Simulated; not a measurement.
CH₂O₂···H₂O

```yaml
atoms:
  - { symbol: H, position_ang: [-0.8430, -0.2430, 0.3964] }
  - { symbol: O, position_ang: [-0.6440, -1.1560, 0.0582] }
  - { symbol: C, position_ang: [0.4687, -1.0994, -0.6411] }
  - { symbol: H, position_ang: [0.7371, -2.0874, -1.0403] }
  - { symbol: O, position_ang: [1.1322, -0.1096, -0.8372] }
  - { symbol: H, position_ang: [0.1819, 1.3537, 0.0702] }
  - { symbol: O, position_ang: [-0.6383, 1.4619, 0.5825] }
  - { symbol: H, position_ang: [-0.3946, 1.8799, 1.4114] }
```

The reactant side of a reaction path; geometry: PBE0-D4/def2-TZVP.

All numbers below come from RKS PBE0-D4/def2-TZVPP.

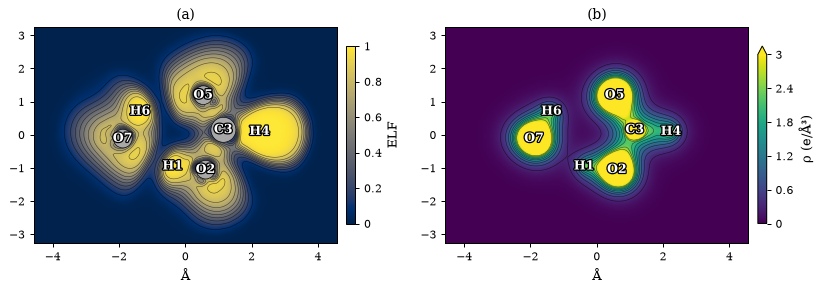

Figure 1. (a) electron localisation function; (b) electron density on the plane of atoms H4, C3 and O5. Grey discs cover the atomic cores in the ELF map.

Q: What does the map show?

A: Atoms in the plane: H, O and C. O7···H1 (1.73 Å): the density falls to about 0.3 e/Å³ on the way; the ELF dips to about 0.20 between them: by its geometry a hydrogen bond between the two molecules, with no shared pair. C–O (1.21 Å): the density is about 3.4 e/Å³ at the midpoint; the ELF peaks at about 0.85 between the atoms (a short, multiple covalent bond). O–H (0.97 Å): the density is about 3.8 e/Å³ at the midpoint; the ELF climbs to about 1 towards the hydrogen, as it does in any bond to H: a covalent bond by its length. C–O (1.32 Å): ρ at the midpoint is about 2.6 e/Å³; the ELF peaks at about 0.90 between the atoms, as expected for a shared but strongly polarised pair. C–H (1.10 Å): the density is about 2.1 e/Å³ at the midpoint; the ELF climbs to about 1 towards the hydrogen: an ordinary covalent bond to hydrogen. The ELF also peaks beside O2, O7 and O5, away from the bonds: lone-pair regions.

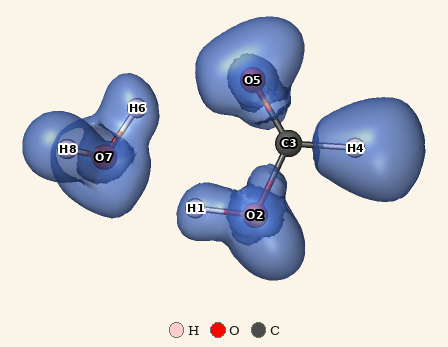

Figure 2. Isosurface of the electron localisation function at 0.75 (blue), seen across its widest extent. Core shells and regions of very low density are left out.

Q: What do the ELF domains correspond to?

A: The ELF exceeds this value in one region around a hydrogen nucleus, one region on O in which the atom's valence shell and bonds are merged and two joined regions spread over several atoms (H, O), in which their bonds and any lone pairs are merged.

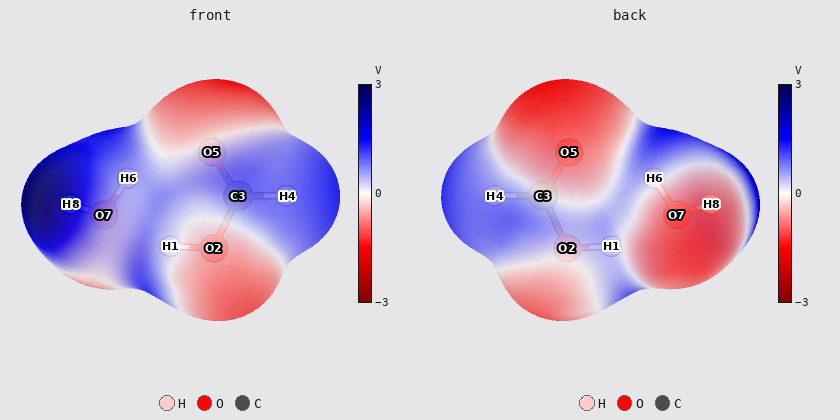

Figure 3. The electrostatic potential painted on the density surface at 0.002 e/bohr³, seen from the front and from behind; red is negative and blue positive.

Q: Where is the surface potential most negative and most positive?

A: The most negative region (about −1.4 V) lies over O5, the most positive (about +2.8 V) over H8. O5 is a likely acceptor of a hydrogen bond.

Cost: the PBE0-D4/def2-TZVPP run behind this (8 atoms in its input) took 1.2 s (wall time) on 2 threads (processor not recorded). Command: `dft run in.yaml --threads 2 --pin off --events-out ev --progress --plain --max-ram 4352MiB`. The program was a development build.
